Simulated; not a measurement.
## Geometry relaxation, with input and output: SiBr$_{2}$

SiBr$_{2}$, multiplicity 3, SMILES Br[Si]Br, computed with CCSD/LANL08, ROHF, core potentials LANL08.

The geometry comes from this level: GFN2-xTB.

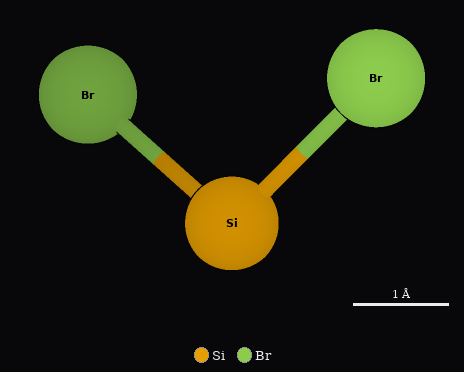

Figure 1. The starting structure (ball-and-stick view, seen at a tilt). Bond lengths as drawn: Br–Si 2.26 Å.

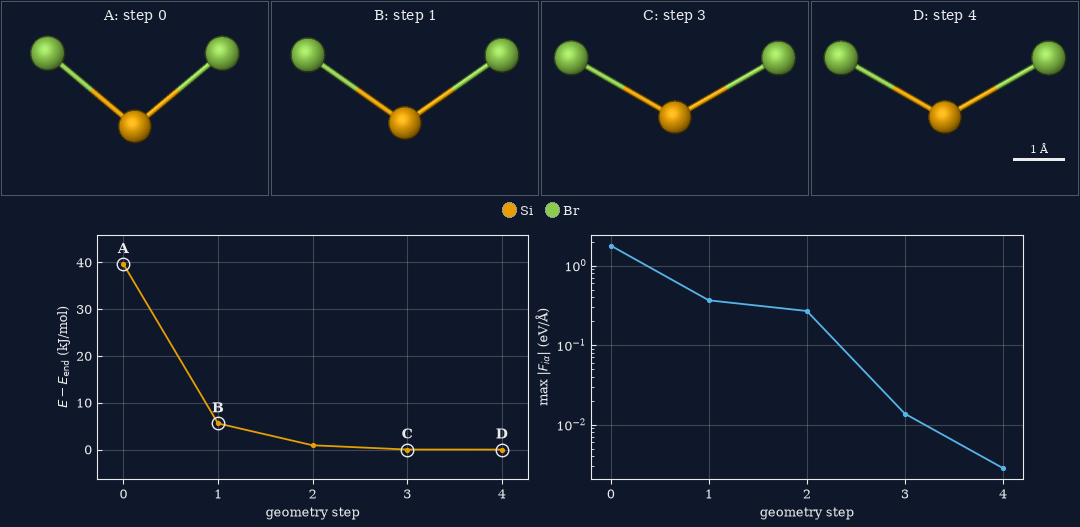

Figure 2. Frames of the relaxation (ball-and-stick view, seen at an oblique angle) above the curves, on which the letters mark them (the first geometry is step 0 here and step 1 in the log).

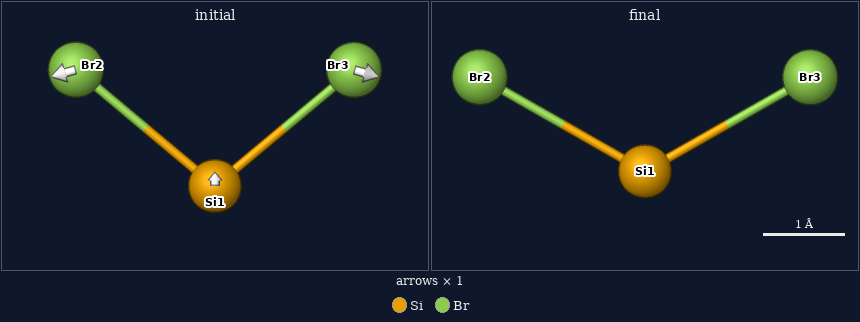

Figure 3. Before (left) and after (right) the relaxation, at one scale (ball-and-stick view, seen at an oblique angle). The white arrows give the displacements, at true length. After 4 geometry steps the energy has fallen by 39.6 kJ/mol. Largest force component: 1.8 eV/Å at the start, 0.0029 eV/Å at the end. The largest moves after the best rigid fit, 0.34 Å, are those of Br2 and Br3. Largest moves by element: Br 0.34 Å, Si 0.18 Å. Among the contacts that change: Si1–Br2 2.259 → 2.370 Å. Among the angles that change: Br2–Si1–Br3 100.2° → 120.7°. (Atoms are counted from 1 in the order of the input.)

These pictures come from the run below.

## The input
```yaml
crystal:
  periodic: [false, false, false]
  atoms:
    - {symbol: Si, position_ang: [0.005490, -0.007080, -0.966190]}
    - {symbol: Br, position_ang: [1.730570, -0.019010, 0.492120]}
    - {symbol: Br, position_ang: [-1.736060, 0.026090, 0.474080]}
basis:
  gaussian:
    orbitals: LANL08.json
    fitting: {mean_field: x2c-jfit}
relax:
  max_steps: 60
accuracy: low
output: {orbitals: {seedname: orbitals}}
correlation:
  method: ccsd
  electrons: all
magnetization:
  spin_polarized: false
  initial_magnetization: 2
```

Command:
```bash
dft run in.yaml --threads 1 --pin off --max-ram 3480MiB --events-out events.jsonl --progress --plain --runs-dir runs
```

## The program's output
```
The last accepted step is kept in runs//last_step.txt (removed where the run ends without a failure and the disk answers)
Functional definition: HF
  name "HF"
  exchange = exact_x
  correlation = 0
255 factors; integrals over basis functions are off by at most 1.6e-1 eV
mean field evaluation 1: about -803.7729 eV, gradient 1.1e1 eV
mean field evaluation 2: about -804.5928 eV, gradient 4.6e0 eV
mean field evaluation 4: about -804.8720 eV, gradient 6.8e-1 eV
mean field evaluation 8: about -803.7730 eV, gradient 1.1e1 eV
mean field evaluation 16: about -802.3334 eV, gradient 2.6e-1 eV
mean field evaluation 32: about -801.9952 eV, gradient 5.1e-3 eV
mean field -804.88336192 eV, -29.5789179811 hartree, gradient 1.2e-6 eV, S^2 2.000000; 2 other end points of the search recorded, 0 dependent functions left out
mean field evaluation 64: about -804.9285 eV, gradient 2.0e-3 eV
determinant -804.88336192 eV, -29.5789179811 hartree, with singles and doubles -807.96935484 eV, -29.6923261291 hartree
determinant -802.33422008 eV, -29.4852387461 hartree, with singles and doubles -805.83591433 eV, -29.6139236363 hartree
determinant -801.99524318 eV, -29.4727815751 hartree, with singles and doubles -805.51806894 eV, -29.6022430337 hartree
reference -804.88336192 eV, -29.5789179811 hartree; 10, 8 occupied and 26, 28 virtual orbitals, 255 factors
second order -2.54162170 eV of doubles, -0.02997742 eV of singles
cycle   1  -3.08558360 eV  change   -1.4e-2 eV  update   2.0e-3
cycle   2  -3.08656004 eV  change   -9.8e-4 eV  update   6.7e-4
cycle   3  -3.08690357 eV  change   -3.4e-4 eV  update   4.5e-4
cycle   4  -3.08684500 eV  change    5.9e-5 eV  update   1.8e-4
cycle   5  -3.08683852 eV  change    6.5e-6 eV  update   6.5e-5
cycle   6  -3.08689461 eV  change   -5.6e-5 eV  update   2.7e-5
cycle   7  -3.08691641 eV  change   -2.2e-5 eV  update   6.9e-6
cycle   8  -3.08691908 eV  change   -2.7e-6 eV  update   2.5e-6
cycle   9  -3.08691841 eV  change    6.6e-7 eV  update   8.4e-7
the calculation of the forces begins
relax step   1: F+E_penalty+E_count = -807.97028034 eV  Δ(F+E_penalty+E_count) = +0.000e0 eV  max|allowed force component| = 1.779e0 eV/Å  Δτ_max = 0.0000 Å  (115 SCF iters, accepted)
these checks for a lower state are left out or cut short: starts, cluster_reference, orbital_swaps, neighbouring_geometries, increment
255 factors; integrals over basis functions are off by at most 1.6e-1 eV
mean field -805.13914468 eV, -29.5883178242 hartree, gradient 1.8e-6 eV, S^2 2.000000; 0 other end points of the search recorded, 0 dependent functions left out
reference -805.13914468 eV, -29.5883178242 hartree; 10, 8 occupied and 26, 28 virtual orbitals, 255 factors
second order -2.61888522 eV of doubles, -0.03165271 eV of singles
cycle   1  -2.97794663 eV  change   -3.3e-1 eV  update   7.5e-2
cycle   2  -3.14074227 eV  change   -1.6e-1 eV  update   2.9e-2
cycle   3  -3.18212120 eV  change   -4.1e-2 eV  update   1.6e-2
cycle   4  -3.18183481 eV  change    2.9e-4 eV  update   7.4e-3
cycle   5  -3.18341781 eV  change   -1.6e-3 eV  update   3.6e-3
cycle   6  -3.18394753 eV  change   -5.3e-4 eV  update   1.3e-3
cycle   7  -3.18397840 eV  change   -3.1e-5 eV  update   5.2e-4
cycle   8  -3.18411412 eV  change   -1.4e-4 eV  update   1.6e-4
cycle   9  -3.18404876 eV  change    6.5e-5 eV  update   5.0e-5
cycle  10  -3.18404238 eV  change    6.4e-6 eV  update   1.8e-5
cycle  11  -3.18404312 eV  change   -7.5e-7 eV  update   7.4e-6
cycle  12  -3.18404370 eV  change   -5.8e-7 eV  update   2.6e-6
cycle  13  -3.18404255 eV  change    1.2e-6 eV  update   1.2e-6
the calculation of the forces begins
relax step   2: F+E_penalty+E_count = -808.32318723 eV  Δ(F+E_penalty+E_count) = -3.529e-1 eV  max|allowed force component| = 3.657e-1 eV/Å  Δτ_max = 0.1949 Å  (30 SCF iters, accepted)
these checks for a lower state are left out or cut short: starts, cluster_reference, orbital_swaps, neighbouring_geometries, increment
255 factors; integrals over basis functions are off by at most 1.6e-1 eV
mean field -805.16071707 eV, -29.5891105949 hartree, gradient 1.6e-6 eV, S^2 2.000000; 0 other end points of the search recorded, 0 dependent functions left out
reference -805.16071707 eV, -29.5891105949 hartree; 10, 8 occupied and 26, 28 virtual orbitals, 255 factors
second order -2.64556407 eV of doubles, -0.03307170 eV of singles
cycle   1  -3.00334726 eV  change   -3.2e-1 eV  update   7.6e-2
cycle   2  -3.16685988 eV  change   -1.6e-1 eV  update   2.9e-2
cycle   3  -3.20961605 eV  change   -4.3e-2 eV  update   1.5e-2
cycle   4  -3.20913786 eV  change    4.8e-4 eV  update   6.7e-3
cycle   5  -3.21028204 eV  change   -1.1e-3 eV  update   3.3e-3
cycle   6  -3.21082548 eV  change   -5.4e-4 eV  update   1.2e-3
cycle   7  -3.21086299 eV  change   -3.8e-5 eV  update   4.6e-4
cycle   8  -3.21100791 eV  change   -1.4e-4 eV  update   1.4e-4
cycle   9  -3.21094173 eV  change    6.6e-5 eV  update   4.5e-5
cycle  10  -3.21094528 eV  change   -3.6e-6 eV  update   1.7e-5
cycle  11  -3.21094411 eV  change    1.2e-6 eV  update   6.3e-6
cycle  12  -3.21094534 eV  change   -1.2e-6 eV  update   2.4e-6
cycle  13  -3.21094393 eV  change    1.4e-6 eV  update   1.2e-6
the calculation of the forces begins
relax step   3: F+E_penalty+E_count = -808.37166101 eV  Δ(F+E_penalty+E_count) = -4.847e-2 eV  max|allowed force component| = 2.685e-1 eV/Å  Δτ_max = 0.1878 Å  (32 SCF iters, accepted)
these checks for a lower state are left out or cut short: starts, cluster_reference, orbital_swaps, neighbouring_geometries, increment
255 factors; integrals over basis functions are off by at most 1.6e-1 eV
mean field -805.16562705 eV, -29.5892910334 hartree, gradient 2.2e-6 eV, S^2 2.000000; 0 other end points of the search recorded, 0 dependent functions left out
reference -805.16562705 eV, -29.5892910334 hartree; 10, 8 occupied and 26, 28 virtual orbitals, 255 factors
second order -2.64685685 eV of doubles, -0.03291554 eV of singles
cycle   1  -3.00607749 eV  change   -3.3e-1 eV  update   7.6e-2
cycle   2  -3.17052412 eV  change   -1.6e-1 eV  update   2.9e-2
cycle   3  -3.21371743 eV  change   -4.3e-2 eV  update   1.6e-2
cycle   4  -3.21343429 eV  change    2.8e-4 eV  update   7.1e-3
cycle   5  -3.21479939 eV  change   -1.4e-3 eV  update   3.5e-3
cycle   6  -3.21536806 eV  change   -5.7e-4 eV  update   1.3e-3
cycle   7  -3.21540239 eV  change   -3.4e-5 eV  update   5.1e-4
cycle   8  -3.21555350 eV  change   -1.5e-4 eV  update   1.5e-4
cycle   9  -3.21547877 eV  change    7.5e-5 eV  update   4.9e-5
cycle  10  -3.21548128 eV  change   -2.5e-6 eV  update   1.8e-5
cycle  11  -3.21548097 eV  change    3.1e-7 eV  update   6.6e-6
cycle  12  -3.21548191 eV  change   -9.4e-7 eV  update   2.4e-6
cycle  13  -3.21548051 eV  change    1.4e-6 eV  update   1.2e-6
the calculation of the forces begins
relax step   4: F+E_penalty+E_count = -808.38110756 eV  Δ(F+E_penalty+E_count) = -9.447e-3 eV  max|allowed force component| = 1.375e-2 eV/Å  Δτ_max = 0.0600 Å  (30 SCF iters, accepted)
these checks for a lower state are left out or cut short: starts, cluster_reference, orbital_swaps, neighbouring_geometries, increment
255 factors; integrals over basis functions are off by at most 1.6e-1 eV
mean field -805.16419193 eV, -29.5892382936 hartree, gradient 1.5e-6 eV, S^2 2.000000; 0 other end points of the search recorded, 0 dependent functions left out
reference -805.16419193 eV, -29.5892382936 hartree; 10, 8 occupied and 26, 28 virtual orbitals, 255 factors
second order -2.64802542 eV of doubles, -0.03297880 eV of singles
cycle   1  -3.00732434 eV  change   -3.3e-1 eV  update   7.6e-2
cycle   2  -3.17189313 eV  change   -1.6e-1 eV  update   2.9e-2
cycle   3  -3.21518606 eV  change   -4.3e-2 eV  update   1.6e-2
cycle   4  -3.21490834 eV  change    2.8e-4 eV  update   7.1e-3
cycle   5  -3.21627276 eV  change   -1.4e-3 eV  update   3.5e-3
cycle   6  -3.21684481 eV  change   -5.7e-4 eV  update   1.3e-3
cycle   7  -3.21687941 eV  change   -3.5e-5 eV  update   5.1e-4
cycle   8  -3.21703169 eV  change   -1.5e-4 eV  update   1.5e-4
cycle   9  -3.21695643 eV  change    7.5e-5 eV  update   5.0e-5
cycle  10  -3.21695916 eV  change   -2.7e-6 eV  update   1.8e-5
cycle  11  -3.21695869 eV  change    4.8e-7 eV  update   6.6e-6
cycle  12  -3.21695963 eV  change   -9.4e-7 eV  update   2.4e-6
cycle  13  -3.21695820 eV  change    1.4e-6 eV  update   1.2e-6
the calculation of the forces begins
relax step   5: F+E_penalty+E_count = -808.38115013 eV  Δ(F+E_penalty+E_count) = -4.257e-5 eV  max|allowed force component| = 2.853e-3 eV/Å  Δτ_max = 0.0037 Å  (25 SCF iters, accepted)
255 factors; integrals over basis functions are off by at most 1.6e-1 eV
mean field evaluation 96: about -805.1642 eV, gradient 3.5e-3 eV
mean field evaluation 128: about -801.7014 eV, gradient 1.3e0 eV
mean field -805.16419193 eV, -29.5892382936 hartree, gradient 1.5e-6 eV, S^2 2.000000; 4 other end points of the search recorded, 0 dependent functions left out
determinant -805.16419193 eV, -29.5892382936 hartree, with singles and doubles -808.38002075 eV, -29.7074178230 hartree
determinant -802.70485205 eV, -29.4988592201 hartree, with singles and doubles -806.18063850 eV, -29.6265920161 hartree
determinant -802.22411030 eV, -29.4811922866 hartree, with singles and doubles -805.89931538 eV, -29.6162535820 hartree
determinant -802.21228712 eV, -29.4807577926 hartree, with singles and doubles -805.90729582 eV, -29.6165468577 hartree
reference -805.16419193 eV, -29.5892382936 hartree; 10, 8 occupied and 26, 28 virtual orbitals, 255 factors
second order -2.64802542 eV of doubles, -0.03297880 eV of singles
cycle   1  -3.21553694 eV  change   -1.4e-2 eV  update   2.1e-3
cycle   2  -3.21652154 eV  change   -9.8e-4 eV  update   9.5e-4
cycle   3  -3.21686770 eV  change   -3.5e-4 eV  update   6.6e-4
cycle   4  -3.21678933 eV  change    7.8e-5 eV  update   2.5e-4
cycle   5  -3.21683135 eV  change   -4.2e-5 eV  update   1.0e-4
cycle   6  -3.21692630 eV  change   -9.5e-5 eV  update   3.7e-5
cycle   7  -3.21695520 eV  change   -2.9e-5 eV  update   8.2e-6
cycle   8  -3.21695913 eV  change   -3.9e-6 eV  update   3.6e-6
cycle   9  -3.21695816 eV  change    9.7e-7 eV  update   1.4e-6
the calculation of the forces begins
Total energy: -808.38115009 eV, -29.7074593254 hartree
Atom 0 at     0.004063    -0.005725    -0.781942 Å, force     0.000015    -0.000021    -0.002853 eV/Å
Atom 1 at     2.057575    -0.023931     0.401875 Å, force     0.002388    -0.000021     0.001439 eV/Å
Atom 2 at    -2.061638     0.029656     0.380077 Å, force    -0.002403     0.000042     0.001414 eV/Å
Dipole moment:     0.001752    -0.002468    -0.337129 e Å
```

## Trajectory as extended XYZ (Å, eV, eV/Å), 5 frames, from step=1 to step=5
```
3
Properties=species:S:1:pos:R:3:forces:R:3 step=1 energy=-807.97028
Si    0.0055   -0.0071   -0.9662   -0.0088  -0.0068  -0.9489
Br    1.7306   -0.0190    0.4921    1.7793  -0.0197   0.4897
Br   -1.7361    0.0261    0.4741   -1.7705   0.0264   0.4593
3
Properties=species:S:1:pos:R:3:forces:R:3 step=2 energy=-808.32319
Si    0.0048   -0.0066   -0.8986   -0.0043   0.0009   0.1219
Br    1.9227   -0.0218    0.4595    0.3657  -0.0052  -0.0578
Br   -1.9275    0.0283    0.4392   -0.3614   0.0043  -0.0642
3
Properties=species:S:1:pos:R:3:forces:R:3 step=3 energy=-808.37166
Si    0.0038   -0.0053   -0.7246    0.0012  -0.0020  -0.2685
Br    2.0895   -0.0246    0.3733    0.0717   0.0000   0.1347
Br   -2.0933    0.0299    0.3512   -0.0729   0.0019   0.1338
3
Properties=species:S:1:pos:R:3:forces:R:3 step=4 energy=-808.38111
Si    0.0041   -0.0057   -0.7845    0.0000   0.0000  -0.0042
Br    2.0541   -0.0239    0.4032    0.0137  -0.0002   0.0022
Br   -2.0581    0.0296    0.3814   -0.0138   0.0002   0.0021
3
Properties=species:S:1:pos:R:3:forces:R:3 step=5 energy=-808.38115
Si    0.0041   -0.0057   -0.7819    0.0000   0.0000  -0.0029
Br    2.0576   -0.0239    0.4019    0.0024   0.0000   0.0014
Br   -2.0616    0.0297    0.3801   -0.0024   0.0000   0.0014
```

## Results in brief

```csv
quantity,value
outcome,converged
total energy,−29.707459 hartree
SCF energy,−29.589238 hartree
MP2 energy,−29.687763 hartree
CCSD energy,−29.707459 hartree
correlation energy,−0.118221 hartree
basis functions,36
largest force,0.003 eV/Å
T1 diagnostic,0.022
⟨S²⟩,2.000
SCF solution under orbital rotations,stable
HOMO of the SCF reference (either spin),−3.99 eV
LUMO of the SCF reference (either spin),1.18 eV
hardware,"1 thread of Arm Neoverse V2, 24 GiB of memory available, shared host"
wall time,11 s
peak memory,0.14 GiB
```

## Notes

Settings chosen away from the usual ones: partner set to triplet (from base). The input asks for low accuracy.
